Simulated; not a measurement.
## CH₆OSi: molecular dynamics (part 1 of 3)

- system: CH₆OSi
- method: RKS LDA/cc-pVDZ

It belongs to a series of runs on one base structure; here: dynamics from the highest image of the converged band. Figures and captions count atoms from 1; the log counts them from 0 in places.

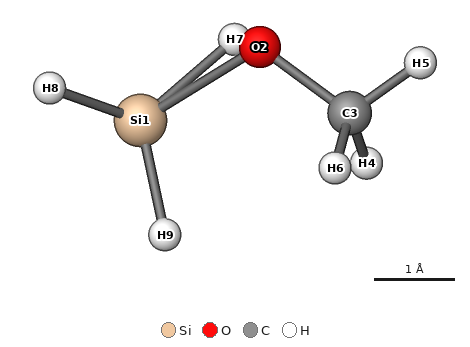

Fig. 1: The input geometry (ball-and-stick view, seen at a tilt; atoms are numbered from 1 in the order of the input). Bond lengths as drawn: C–H 1.11 to 1.12 Å, C–O 1.41 Å, H–Si 1.52 to 1.63 Å and O–Si 1.92 Å.

Summary:

- outcome: finished
- mean temperature over the second half: 1490 K
- trajectory: 200 steps, 100 fs
- ensemble: nve
- temperature in the input: 300.0 K
- time step: 0.5 fs
- potential energy (last step): −11000.3090 eV
- mean-field energy (last step): −11000.3090 eV
- largest force (length of the vector) (last step): 2.335 eV/Å
- hardware: 2 threads of Arm Neoverse V2, 24 GiB of memory available, shared host
- wall time: 1.9 min (CPU time 3.7 min)
- peak memory: 0.1 GiB

Notes:

So short a trajectory is not equilibrated.

Input file:
```yaml
crystal:
  periodic: [false, false, false]
  atoms:
    - { symbol: Si, position_ang: [0.140822, -0.00193, -0.355815] }
    - { symbol: O, position_ang: [0.685219, 0.320668, 1.457123] }
    - { symbol: C, position_ang: [-0.029871, -0.452285, 2.399799] }
    - { symbol: H, position_ang: [-0.106666, -1.524474, 2.08826] }
    - { symbol: H, position_ang: [0.487836, -0.401328, 3.382312] }
    - { symbol: H, position_ang: [-1.06655, -0.052898, 2.49988] }
    - { symbol: H, position_ang: [1.36492, -0.428668, 0.638771] }
    - { symbol: H, position_ang: [-0.063868, 1.409697, -0.893114] }
    - { symbol: H, position_ang: [-1.281943, -0.512782, -0.138518] }
basis:
  gaussian: { orbitals: cc-pVDZ }
hamiltonian:
  xc: lda
md:
  timestep: 0.5
  n_steps: 200
  ensemble: nve
  temperature: 300.0
  initial_velocities: maxwell_boltzmann
  seed: 7703
```

Launched with:
```bash
dft run input.yaml --threads 2 --pin off --max-ram 3072MiB --backend cpu --events-out ev --progress --plain --runs-dir out
```

Output:
```
Engine: dft, aarch64-unknown-linux-gnu
Functional definition: SPW92
  exchange = slater_x
  correlation = pw_c
901 factors; their error is unknown
mean field evaluation 1: about -10993.5660 eV, gradient 5.0e1 eV
mean field evaluation 2: about -10955.8234 eV, gradient 1.4e2 eV
mean field evaluation 4: about -10999.1035 eV, gradient 1.2e1 eV
mean field evaluation 8: about -10999.3907 eV, gradient 2.4e-1 eV
mean field evaluation 16: about -10999.3615 eV, gradient 1.1e-4 eV
mean field -10999.36153186 eV, -404.2190806610 hartree, gradient 4.7e-5 eV, S^2 0.000000; 0 other end points of the search recorded, 0 dependent functions left out
the calculation of the forces begins
reference -10999.36156341 eV, -404.2190818202 hartree; 17, 17 occupied and 59, 59 virtual orbitals, 901 factors
md step     0: t =     0.00 fs  T =   300.0 K  F+E_penalty+E_count = -10999.36153186 eV  E_kin = 0.271446 eV  conserved = -10999.09008587 eV  (26 SCF iters)
these checks for a lower state are left out or cut short: starts, cluster_reference, orbital_swaps, neighbouring_geometries, increment
901 factors; their error is unknown
mean field -10999.35453626 eV, -404.2188235774 hartree, gradient 7.3e-6 eV, S^2 0.000000; 0 other end points of the search recorded, 0 dependent functions left out
the calculation of the forces begins
reference -10999.35456786 eV, -404.2188247384 hartree; 17, 17 occupied and 59, 59 virtual orbitals, 901 factors
md step     1: t =     0.50 fs  T =   292.3 K  F+E_penalty+E_count = -10999.35453626 eV  E_kin = 0.264520 eV  conserved = -10999.09001602 eV  (29 SCF iters)
[... from here on the SCF iterations and repeated set-up lines of each step are left out, up to the last step ...]
md step     2: t =     1.00 fs  T =   270.8 K  F+E_penalty+E_count = -10999.33479775 eV  E_kin = 0.245015 eV  conserved = -10999.08978248 eV  (29 SCF iters)
md step     3: t =     1.50 fs  T =   239.4 K  F+E_penalty+E_count = -10999.30603282 eV  E_kin = 0.216594 eV  conserved = -10999.08943850 eV  (29 SCF iters)
md step     4: t =     2.00 fs  T =   204.0 K  F+E_penalty+E_count = -10999.27363759 eV  E_kin = 0.184552 eV  conserved = -10999.08908592 eV  (29 SCF iters)
md step     5: t =     2.50 fs  T =   170.5 K  F+E_penalty+E_count = -10999.24311709 eV  E_kin = 0.154283 eV  conserved = -10999.08883404 eV  (29 SCF iters)
md step     6: t =     3.00 fs  T =   143.3 K  F+E_penalty+E_count = -10999.21840986 eV  E_kin = 0.129663 eV  conserved = -10999.08874725 eV  (29 SCF iters)
md step     7: t =     3.50 fs  T =   123.9 K  F+E_penalty+E_count = -10999.20091191 eV  E_kin = 0.112101 eV  conserved = -10999.08881119 eV  (29 SCF iters)
md step     8: t =     4.00 fs  T =   111.3 K  F+E_penalty+E_count = -10999.18967401 eV  E_kin = 0.100724 eV  conserved = -10999.08894989 eV  (29 SCF iters)
md step     9: t =     4.50 fs  T =   103.3 K  F+E_penalty+E_count = -10999.18253291 eV  E_kin = 0.093457 eV  conserved = -10999.08907580 eV  (30 SCF iters)
md step    10: t =     5.00 fs  T =    97.6 K  F+E_penalty+E_count = -10999.17744982 eV  E_kin = 0.088316 eV  conserved = -10999.08913335 eV  (29 SCF iters)
md step    11: t =     5.50 fs  T =    93.1 K  F+E_penalty+E_count = -10999.17339360 eV  E_kin = 0.084280 eV  conserved = -10999.08911316 eV  (29 SCF iters)
md step    12: t =     6.00 fs  T =    90.1 K  F+E_penalty+E_count = -10999.17053349 eV  E_kin = 0.081493 eV  conserved = -10999.08904022 eV  (31 SCF iters)
md step    13: t =     6.50 fs  T =    89.5 K  F+E_penalty+E_count = -10999.16989841 eV  E_kin = 0.080947 eV  conserved = -10999.08895160 eV  (30 SCF iters)
md step    14: t =     7.00 fs  T =    92.8 K  F+E_penalty+E_count = -10999.17281289 eV  E_kin = 0.083931 eV  conserved = -10999.08888151 eV  (32 SCF iters)
md step    15: t =     7.50 fs  T =   101.1 K  F+E_penalty+E_count = -10999.18035565 eV  E_kin = 0.091502 eV  conserved = -10999.08885364 eV  (29 SCF iters)
md step    16: t =     8.00 fs  T =   115.0 K  F+E_penalty+E_count = -10999.19297049 eV  E_kin = 0.104091 eV  conserved = -10999.08887980 eV  (29 SCF iters)
md step    17: t =     8.50 fs  T =   134.1 K  F+E_penalty+E_count = -10999.21026251 eV  E_kin = 0.121301 eV  conserved = -10999.08896130 eV  (28 SCF iters)
md step    18: t =     9.00 fs  T =   156.8 K  F+E_penalty+E_count = -10999.23096863 eV  E_kin = 0.141879 eV  conserved = -10999.08908978 eV  (29 SCF iters)
md step    19: t =     9.50 fs  T =   181.1 K  F+E_penalty+E_count = -10999.25308866 eV  E_kin = 0.163840 eV  conserved = -10999.08924838 eV  (28 SCF iters)
md step    20: t =    10.00 fs  T =   204.2 K  F+E_penalty+E_count = -10999.27417027 eV  E_kin = 0.184761 eV  conserved = -10999.08940927 eV  (28 SCF iters)
md step    21: t =    10.50 fs  T =   223.5 K  F+E_penalty+E_count = -10999.29175916 eV  E_kin = 0.202224 eV  conserved = -10999.08953482 eV  (28 SCF iters)
md step    22: t =    11.00 fs  T =   237.0 K  F+E_penalty+E_count = -10999.30400077 eV  E_kin = 0.214419 eV  conserved = -10999.08958162 eV  (29 SCF iters)
md step    23: t =    11.50 fs  T =   244.0 K  F+E_penalty+E_count = -10999.31031931 eV  E_kin = 0.220808 eV  conserved = -10999.08951130 eV  (28 SCF iters)
md step    24: t =    12.00 fs  T =   246.1 K  F+E_penalty+E_count = -10999.31198860 eV  E_kin = 0.222678 eV  conserved = -10999.08931052 eV  (29 SCF iters)
md step    25: t =    12.50 fs  T =   246.8 K  F+E_penalty+E_count = -10999.31229390 eV  E_kin = 0.223283 eV  conserved = -10999.08901135 eV  (29 SCF iters)
md step    26: t =    13.00 fs  T =   251.2 K  F+E_penalty+E_count = -10999.31599432 eV  E_kin = 0.227299 eV  conserved = -10999.08869486 eV  (29 SCF iters)
md step    27: t =    13.50 fs  T =   264.8 K  F+E_penalty+E_count = -10999.32805629 eV  E_kin = 0.239590 eV  conserved = -10999.08846602 eV  (28 SCF iters)
md step    28: t =    14.00 fs  T =   291.4 K  F+E_penalty+E_count = -10999.35207611 eV  E_kin = 0.263677 eV  conserved = -10999.08839887 eV  (27 SCF iters)
md step    29: t =    14.50 fs  T =   332.3 K  F+E_penalty+E_count = -10999.38917095 eV  E_kin = 0.300675 eV  conserved = -10999.08849580 eV  (28 SCF iters)
md step    30: t =    15.00 fs  T =   386.0 K  F+E_penalty+E_count = -10999.43795188 eV  E_kin = 0.349264 eV  conserved = -10999.08868761 eV  (28 SCF iters)
md step    31: t =    15.50 fs  T =   449.5 K  F+E_penalty+E_count = -10999.49557447 eV  E_kin = 0.406698 eV  conserved = -10999.08887645 eV  (28 SCF iters)
md step    32: t =    16.00 fs  T =   519.7 K  F+E_penalty+E_count = -10999.55924177 eV  E_kin = 0.470255 eV  conserved = -10999.08898667 eV  (28 SCF iters)
md step    33: t =    16.50 fs  T =   595.0 K  F+E_penalty+E_count = -10999.62740095 eV  E_kin = 0.538409 eV  conserved = -10999.08899159 eV  (28 SCF iters)
md step    34: t =    17.00 fs  T =   675.6 K  F+E_penalty+E_count = -10999.70021311 eV  E_kin = 0.611304 eV  conserved = -10999.08890878 eV  (28 SCF iters)
md step    35: t =    17.50 fs  T =   763.2 K  F+E_penalty+E_count = -10999.77932463 eV  E_kin = 0.690542 eV  conserved = -10999.08878296 eV  (28 SCF iters)
md step    36: t =    18.00 fs  T =   860.4 K  F+E_penalty+E_count = -10999.86720108 eV  E_kin = 0.778535 eV  conserved = -10999.08866632 eV  (28 SCF iters)
md step    37: t =    18.50 fs  T =   970.0 K  F+E_penalty+E_count = -10999.96631165 eV  E_kin = 0.877704 eV  conserved = -10999.08860748 eV  (27 SCF iters)
md step    38: t =    19.00 fs  T =  1093.8 K  F+E_penalty+E_count = -11000.07835404 eV  E_kin = 0.989708 eV  conserved = -10999.08864599 eV  (27 SCF iters)
md step    39: t =    19.50 fs  T =  1232.1 K  F+E_penalty+E_count = -11000.20362043 eV  E_kin = 1.114812 eV  conserved = -10999.08880816 eV  (27 SCF iters)
md step    40: t =    20.00 fs  T =  1383.1 K  F+E_penalty+E_count = -11000.34057274 eV  E_kin = 1.251471 eV  conserved = -10999.08910180 eV  (27 SCF iters)
md step    41: t =    20.50 fs  T =  1543.1 K  F+E_penalty+E_count = -11000.48570406 eV  E_kin = 1.396194 eV  conserved = -10999.08951052 eV  (27 SCF iters)
md step    42: t =    21.00 fs  T =  1706.2 K  F+E_penalty+E_count = -11000.63376054 eV  E_kin = 1.543769 eV  conserved = -10999.08999177 eV  (27 SCF iters)
md step    43: t =    21.50 fs  T =  1865.4 K  F+E_penalty+E_count = -11000.77834291 eV  E_kin = 1.687858 eV  conserved = -10999.09048536 eV  (28 SCF iters)
md step    44: t =    22.00 fs  T =  2013.5 K  F+E_penalty+E_count = -11000.91279449 eV  E_kin = 1.821871 eV  conserved = -10999.09092356 eV  (27 SCF iters)
md step    45: t =    22.50 fs  T =  2144.0 K  F+E_penalty+E_count = -11001.03121463 eV  E_kin = 1.939969 eV  conserved = -10999.09124547 eV  (28 SCF iters)
md step    46: t =    23.00 fs  T =  2252.4 K  F+E_penalty+E_count = -11001.12938347 eV  E_kin = 2.037972 eV  conserved = -10999.09141156 eV  (27 SCF iters)
md step    47: t =    23.50 fs  T =  2336.3 K  F+E_penalty+E_count = -11001.20535752 eV  E_kin = 2.113939 eV  conserved = -10999.09141886 eV  (28 SCF iters)
md step    48: t =    24.00 fs  T =  2396.3 K  F+E_penalty+E_count = -11001.25949735 eV  E_kin = 2.168188 eV  conserved = -10999.09130984 eV  (27 SCF iters)
md step    49: t =    24.50 fs  T =  2434.4 K  F+E_penalty+E_count = -11001.29381114 eV  E_kin = 2.202651 eV  conserved = -10999.09115987 eV  (28 SCF iters)
md step    50: t =    25.00 fs  T =  2453.3 K  F+E_penalty+E_count = -11001.31081647 eV  E_kin = 2.219774 eV  conserved = -10999.09104259 eV  (27 SCF iters)
md step    51: t =    25.50 fs  T =  2455.1 K  F+E_penalty+E_count = -11001.31243827 eV  E_kin = 2.221446 eV  conserved = -10999.09099276 eV  (28 SCF iters)
md step    52: t =    26.00 fs  T =  2440.8 K  F+E_penalty+E_count = -11001.29948904 eV  E_kin = 2.208496 eV  conserved = -10999.09099303 eV  (27 SCF iters)
md step    53: t =    26.50 fs  T =  2410.4 K  F+E_penalty+E_count = -11001.27192730 eV  E_kin = 2.180933 eV  conserved = -10999.09099407 eV  (27 SCF iters)
md step    54: t =    27.00 fs  T =  2363.6 K  F+E_penalty+E_count = -11001.22960958 eV  E_kin = 2.138661 eV  conserved = -10999.09094862 eV  (28 SCF iters)
md step    55: t =    27.50 fs  T =  2301.2 K  F+E_penalty+E_count = -11001.17302737 eV  E_kin = 2.082191 eV  conserved = -10999.09083631 eV  (27 SCF iters)
md step    56: t =    28.00 fs  T =  2224.7 K  F+E_penalty+E_count = -11001.10366046 eV  E_kin = 2.012996 eV  conserved = -10999.09066476 eV  (27 SCF iters)
md step    57: t =    28.50 fs  T =  2136.8 K  F+E_penalty+E_count = -11001.02389948 eV  E_kin = 1.933441 eV  conserved = -10999.09045855 eV  (26 SCF iters)
md step    58: t =    29.00 fs  T =  2040.7 K  F+E_penalty+E_count = -11000.93669717 eV  E_kin = 1.846452 eV  conserved = -10999.09024487 eV  (27 SCF iters)
md step    59: t =    29.50 fs  T =  1939.7 K  F+E_penalty+E_count = -11000.84515430 eV  E_kin = 1.755108 eV  conserved = -10999.09004680 eV  (27 SCF iters)
md step    60: t =    30.00 fs  T =  1837.1 K  F+E_penalty+E_count = -11000.75215857 eV  E_kin = 1.662279 eV  conserved = -10999.08987977 eV  (27 SCF iters)
md step    61: t =    30.50 fs  T =  1735.6 K  F+E_penalty+E_count = -11000.66012290 eV  E_kin = 1.570369 eV  conserved = -10999.08975356 eV  (27 SCF iters)
md step    62: t =    31.00 fs  T =  1637.0 K  F+E_penalty+E_count = -11000.57082162 eV  E_kin = 1.481148 eV  conserved = -10999.08967319 eV  (27 SCF iters)
md step    63: t =    31.50 fs  T =  1542.5 K  F+E_penalty+E_count = -11000.48531390 eV  E_kin = 1.395676 eV  conserved = -10999.08963742 eV  (27 SCF iters)
md step    64: t =    32.00 fs  T =  1452.6 K  F+E_penalty+E_count = -11000.40396196 eV  E_kin = 1.314323 eV  conserved = -10999.08963868 eV  (27 SCF iters)
md step    65: t =    32.50 fs  T =  1367.0 K  F+E_penalty+E_count = -11000.32656174 eV  E_kin = 1.236901 eV  conserved = -10999.08966044 eV  (27 SCF iters)
md step    66: t =    33.00 fs  T =  1285.3 K  F+E_penalty+E_count = -11000.25261152 eV  E_kin = 1.162933 eV  conserved = -10999.08967807 eV  (27 SCF iters)
md step    67: t =    33.50 fs  T =  1206.9 K  F+E_penalty+E_count = -11000.18170946 eV  E_kin = 1.092048 eV  conserved = -10999.08966166 eV  (27 SCF iters)
md step    68: t =    34.00 fs  T =  1132.2 K  F+E_penalty+E_count = -11000.11401939 eV  E_kin = 1.024433 eV  conserved = -10999.08958608 eV  (27 SCF iters)
md step    69: t =    34.50 fs  T =  1062.3 K  F+E_penalty+E_count = -11000.05064691 eV  E_kin = 0.961201 eV  conserved = -10999.08944610 eV  (27 SCF iters)
md step    70: t =    35.00 fs  T =   999.6 K  F+E_penalty+E_count = -10999.99369790 eV  E_kin = 0.904428 eV  conserved = -10999.08927037 eV  (27 SCF iters)
md step    71: t =    35.50 fs  T =   946.8 K  F+E_penalty+E_count = -10999.94583111 eV  E_kin = 0.856711 eV  conserved = -10999.08911975 eV  (27 SCF iters)
md step    72: t =    36.00 fs  T =   906.6 K  F+E_penalty+E_count = -10999.90933773 eV  E_kin = 0.820273 eV  conserved = -10999.08906478 eV  (27 SCF iters)
md step    73: t =    36.50 fs  T =   879.7 K  F+E_penalty+E_count = -10999.88509539 eV  E_kin = 0.795947 eV  conserved = -10999.08914822 eV  (27 SCF iters)
md step    74: t =    37.00 fs  T =   864.9 K  F+E_penalty+E_count = -10999.87194335 eV  E_kin = 0.782584 eV  conserved = -10999.08935898 eV  (27 SCF iters)
md step    75: t =    37.50 fs  T =   859.0 K  F+E_penalty+E_count = -10999.86686798 eV  E_kin = 0.777236 eV  conserved = -10999.08963238 eV  (27 SCF iters)
md step    76: t =    38.00 fs  T =   857.7 K  F+E_penalty+E_count = -10999.86597394 eV  E_kin = 0.776093 eV  conserved = -10999.08988118 eV  (28 SCF iters)
md step    77: t =    38.50 fs  T =   857.4 K  F+E_penalty+E_count = -10999.86581455 eV  E_kin = 0.775788 eV  conserved = -10999.09002684 eV  (27 SCF iters)
md step    78: t =    39.00 fs  T =   856.0 K  F+E_penalty+E_count = -10999.86458367 eV  E_kin = 0.774562 eV  conserved = -10999.09002203 eV  (28 SCF iters)
md step    79: t =    39.50 fs  T =   854.3 K  F+E_penalty+E_count = -10999.86282278 eV  E_kin = 0.772964 eV  conserved = -10999.08985887 eV  (28 SCF iters)
md step    80: t =    40.00 fs  T =   855.3 K  F+E_penalty+E_count = -10999.86349279 eV  E_kin = 0.773920 eV  conserved = -10999.08957247 eV  (28 SCF iters)
md step    81: t =    40.50 fs  T =   864.4 K  F+E_penalty+E_count = -10999.87136085 eV  E_kin = 0.782119 eV  conserved = -10999.08924160 eV  (28 SCF iters)
md step    82: t =    41.00 fs  T =   887.2 K  F+E_penalty+E_count = -10999.89173538 eV  E_kin = 0.802760 eV  conserved = -10999.08897492 eV  (28 SCF iters)
md step    83: t =    41.50 fs  T =   928.2 K  F+E_penalty+E_count = -10999.92877591 eV  E_kin = 0.839895 eV  conserved = -10999.08888109 eV  (28 SCF iters)
md step    84: t =    42.00 fs  T =   989.0 K  F+E_penalty+E_count = -10999.98385399 eV  E_kin = 0.894827 eV  conserved = -10999.08902724 eV  (28 SCF iters)
md step    85: t =    42.50 fs  T =  1066.7 K  F+E_penalty+E_count = -11000.05458746 eV  E_kin = 0.965181 eV  conserved = -10999.08940608 eV  (28 SCF iters)
md step    86: t =    43.00 fs  T =  1155.0 K  F+E_penalty+E_count = -11000.13500840 eV  E_kin = 1.045075 eV  conserved = -10999.08993320 eV  (28 SCF iters)
md step    87: t =    43.50 fs  T =  1244.9 K  F+E_penalty+E_count = -11000.21687123 eV  E_kin = 1.126391 eV  conserved = -10999.09048030 eV  (27 SCF iters)
md step    88: t =    44.00 fs  T =  1327.0 K  F+E_penalty+E_count = -11000.29161689 eV  E_kin = 1.200697 eV  conserved = -10999.09092033 eV  (28 SCF iters)
md step    89: t =    44.50 fs  T =  1393.8 K  F+E_penalty+E_count = -11000.35230635 eV  E_kin = 1.261137 eV  conserved = -10999.09116918 eV  (27 SCF iters)
md step    90: t =    45.00 fs  T =  1440.9 K  F+E_penalty+E_count = -11000.39492961 eV  E_kin = 1.303730 eV  conserved = -10999.09119987 eV  (27 SCF iters)
md step    91: t =    45.50 fs  T =  1467.4 K  F+E_penalty+E_count = -11000.41882052 eV  E_kin = 1.327775 eV  conserved = -10999.09104554 eV  (27 SCF iters)
md step    92: t =    46.00 fs  T =  1475.9 K  F+E_penalty+E_count = -11000.42616417 eV  E_kin = 1.335381 eV  conserved = -10999.09078360 eV  (27 SCF iters)
md step    93: t =    46.50 fs  T =  1470.3 K  F+E_penalty+E_count = -11000.42083000 eV  E_kin = 1.330322 eV  conserved = -10999.09050839 eV  (27 SCF iters)
md step    94: t =    47.00 fs  T =  1455.2 K  F+E_penalty+E_count = -11000.40695215 eV  E_kin = 1.316655 eV  conserved = -10999.09029712 eV  (27 SCF iters)
md step    95: t =    47.50 fs  T =  1434.1 K  F+E_penalty+E_count = -11000.38777478 eV  E_kin = 1.297593 eV  conserved = -10999.09018204 eV  (27 SCF iters)
md step    96: t =    48.00 fs  T =  1409.1 K  F+E_penalty+E_count = -11000.36516218 eV  E_kin = 1.275016 eV  conserved = -10999.09014593 eV  (27 SCF iters)
md step    97: t =    48.50 fs  T =  1381.2 K  F+E_penalty+E_count = -11000.33984089 eV  E_kin = 1.249699 eV  conserved = -10999.09014207 eV  (26 SCF iters)
md step    98: t =    49.00 fs  T =  1350.5 K  F+E_penalty+E_count = -11000.31210312 eV  E_kin = 1.221984 eV  conserved = -10999.09011910 eV  (27 SCF iters)
md step    99: t =    49.50 fs  T =  1318.0 K  F+E_penalty+E_count = -11000.28258849 eV  E_kin = 1.192550 eV  conserved = -10999.09003871 eV  (27 SCF iters)
md step   100: t =    50.00 fs  T =  1285.3 K  F+E_penalty+E_count = -11000.25287639 eV  E_kin = 1.162998 eV  conserved = -10999.08987873 eV  (27 SCF iters)
md step   101: t =    50.50 fs  T =  1255.7 K  F+E_penalty+E_count = -11000.22582302 eV  E_kin = 1.136192 eV  conserved = -10999.08963063 eV  (27 SCF iters)
md step   102: t =    51.00 fs  T =  1233.8 K  F+E_penalty+E_count = -11000.20566306 eV  E_kin = 1.116361 eV  conserved = -10999.08930208 eV  (27 SCF iters)
md step   103: t =    51.50 fs  T =  1225.6 K  F+E_penalty+E_count = -11000.19783407 eV  E_kin = 1.108908 eV  conserved = -10999.08892597 eV  (28 SCF iters)
```
